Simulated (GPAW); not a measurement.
O on a C site in SiC (monolayer), O K edge of atom 8, with 3 Si at 1.85 Å (trigonal planar; the defect atom itself). Method: GPAW, PBE, excited-electron core hole (neutral cell), 14-atom cell with 8.2 Å between holes, 3×3×1 k points, dipole transitions, Gaussian full width 0.9 eV up to 4 eV, rising linearly to 3.5 eV at 25 eV.

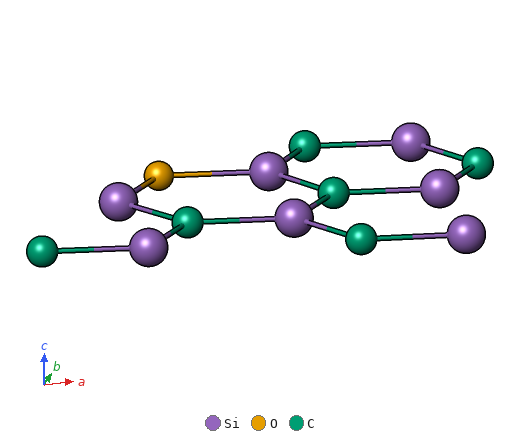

The structure (silicon purple, oxygen orange, carbon teal).

```xyz
14
Lattice="-1.5500 8.0540 0.0000 -7.7500 2.6847 0.0000 0.0000 0.0000 10.4000" Properties=species:S:1:pos:R:3
Si   -1.6000    8.0277    5.2000
Si   -1.5508    2.6869    5.2000
Si   -4.6022    2.6545    5.2000
Si   -3.0977    5.3689    5.2000
Si   -6.1978    5.4258    5.2000
Si   -4.6500    8.0540    5.2000
Si   -7.7515    8.0523    5.2000
O    -6.2000    3.5796    5.2000
C    -7.7545    6.2726    5.2000
C    -3.0905    3.5793    5.2000
C    -1.5550    6.2561    5.2000
C    -4.6380    6.2715    5.2000
C    -1.5623    0.9017    5.2000
C    -6.1997    8.9349    5.2000
```

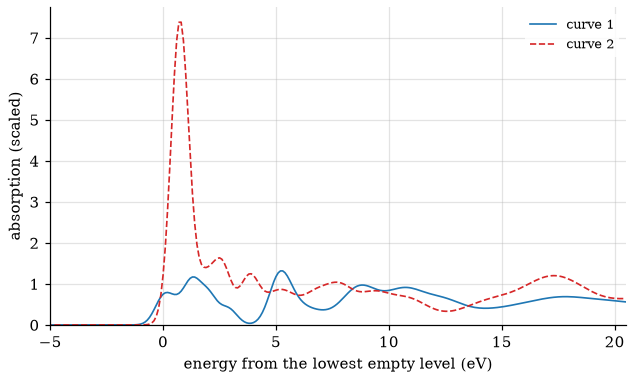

Energy from the lowest empty level; a common scale on which the isotropic spectrum has a mean of 1 over the first 20 eV.

Q: The curves are for the electric vector along different Cartesian axes of the cell as given, for this one atom. Which is which?

Curve 1: along z, main maxima 0.2 eV (0.79), 1.3 eV (1.17), 5.2 eV (1.32) and 8.8 eV (0.97). Curve 2: along x (the other in-plane axis gives the same curve within 3 %), main maxima 0.8 eV (7.38), 2.5 eV (1.64) and 3.9 eV (1.25). A K edge sees empty p states; at this planar three-fold site they split into π* (normal to the plane) and σ* (in the plane). Each direction probes the empty orbitals that point along it. The cell shows no gap over 0.35 eV; the host's own band filling, the defect's levels or the functional may be the cause. Some eV above the zero the states pass the vacuum level, and features normal to the sheet may then be states of the box.

What the underlying runs cost (GPAW, PBE, Si7C6O, 14 atoms, cutoff 450 eV), all on 4 MPI ranks of Arm Neoverse V1, shared host:

| run | k-mesh | spectrum's k-mesh | empty bands | core hole | wall time |
| --- | --- | --- | --- | --- | --- |
| SCF | 3×3×1 | – | – | – | 37 s |
| core-level spectrum | 2×2×1 | 3×3×1 | 170 | XCH | 2.3 min |

[Banner, clock and machine lines of the logs are left out without a mark of their own.]

[Logs are printed without paths, hosts, clocks, repeated set-up lines and the standing remarks that a program may print on its own settings, such as how far it seeks lower states.]

[Hosts, paths, dates, database ids (printed as entryN), source tags and the programs' standing remarks are cut or masked in the printed files.]

[Lists of maxima count a maximum above −3 eV only where it reaches 4 % of the highest in the window and stands out from its surroundings by 2 % of it (1.5 % where it reaches 55 %); shoulders and weaker maxima are passed over, and of the rest the first, up to two pre-edge ones and the few strongest are named.]
